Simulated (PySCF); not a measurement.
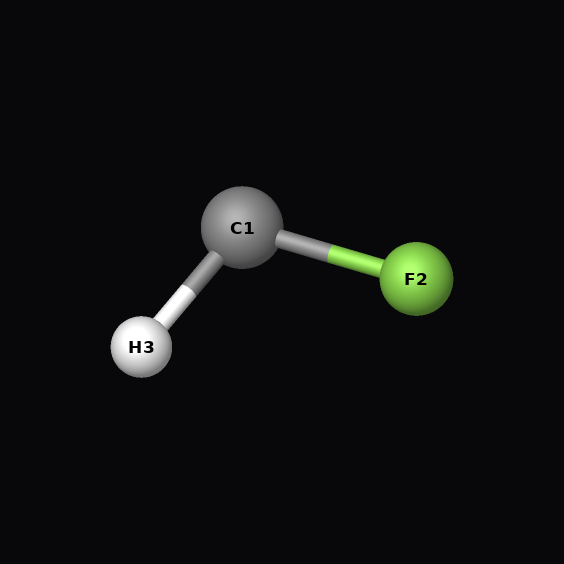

The computed structure is the end point of a GFN2-xTB optimisation. No frequency run is at hand to confirm it as a minimum. Method: B3LYP/pcJ-1 indirect spin-spin coupling, non-relativistic, gas phase (PySCF 2.14.0). Isotopes: 13C, 19F, 1H.

Give the spin–spin coupling constants of these pairs, with the number of bonds between them: C1/H3, C1/F2, F2/H3.

```tsv
pair	bonds apart	J (Hz)
C1, H3	1	62.9
C1, F2	1	−705.8
F2, H3	2	1.2
```

Density functionals are unreliable for couplings to fluorine, so those rows may be far off.

Cost: the B3LYP/pcJ-1 indirect spin-spin coupling run behind this (3 atoms in its input) took 0.7 s (wall time) on one thread (processor not recorded).
